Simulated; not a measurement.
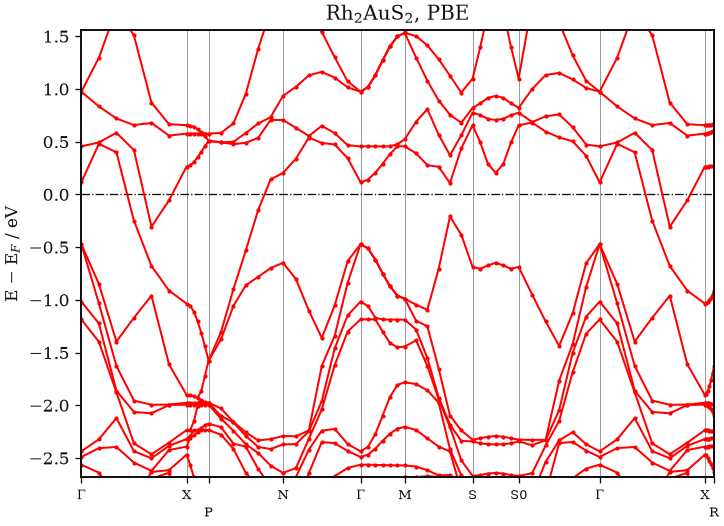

Figure made from data computed with an electronic-structure code.

Band structure. Energies are counted from the Fermi level. The path runs straight from each named point to the next. The path has few k points, so lines between them are rough.

**What lattice type does the k path imply?**

A body-centred tetragonal lattice: the path Γ–X–P–N–Γ–M–S–S0–Γ–X–R runs through the special points of its Brillouin zone.

Input of the run:

```
crystal:
  lattice:
    - [0.0, 3.699754, 0.0]
    - [3.699754, 0.0, 0.0]
    - [1.849877, 1.849877, -6.229675]
  atoms:
    - { symbol: Rh, position: [0.75, 0.25, 0.5] }
    - { symbol: Rh, position: [0.25, 0.75, 0.5] }
    - { symbol: S, position: [0.36, 0.36, 0.28] }
    - { symbol: S, position: [0.64, 0.64, 0.72] }
    - { symbol: Au, position: [0.0, 0.0, 0.0] }
  symmetry: { tolerance: 0.0003 }
kpoints:
  mp_grid: { grid: [10, 10, 10], shift: [0, 0, 0] }
  band_path:
    path:
      - [0.0, 0.0, 0.0]
      - [0.5, 0.5, 0.5]
      - [0.5, 0.5, 0.25]
      - [0.0, 0.5, 0.0]
      - [0.0, 0.0, 0.0]
      - [0.0, 0.0, -0.5]
      - [0.0, 0.45591154, -0.27204423]
      - [0.0, 0.54408846, 0.27204423]
      - [0.0, 0.0, 0.0]
      - [0.5, 0.5, 0.5]
      - [0.45591154, 0.54408846, 0.5]
    npoints: 6
magnetization:
  spin_polarized: false
scf:
  occupations: { method: fermi_dirac }
  lower_state_search: "off"
  max_iter: 200
hamiltonian:
  pseudopotentials: { kind: paw }
  xc: pbe
basis:
  ecutwfc: 420
  fft_grid_basis: typed
output:
  forces: true
  stress: true
  eigenvalues: true
  bader: true
  populations: true
  elf: true
  write_potential: true
  volumetric_format: npy
  dos:
    e_range: [-12, 8]
    de: 0.05
    projected: { site_lists: { Au: [Au], Rh: [Rh], S: [S] } }
checkpoint:
  read: saved_state
```

**Does this material conduct, going by its bands?**

A metal: bands cross the Fermi level along this path.

**Which levels at N lie nearest to the Fermi level?**

At N the nearest levels lie 0.65 eV below and 0.20 eV above the Fermi level.

The structure was built from a prototype or by substitution, so it need not be a known phase. The atoms aren't at rest in this cell (largest force 1.0 eV/Å), so the relaxed material can differ. The cell is at 11 GPa in this functional. Spin-orbit coupling is left out, which matters for Au.

The run behind this (5 atoms in its input) took 62 s on one thread (processor not recorded). The program was a development build.
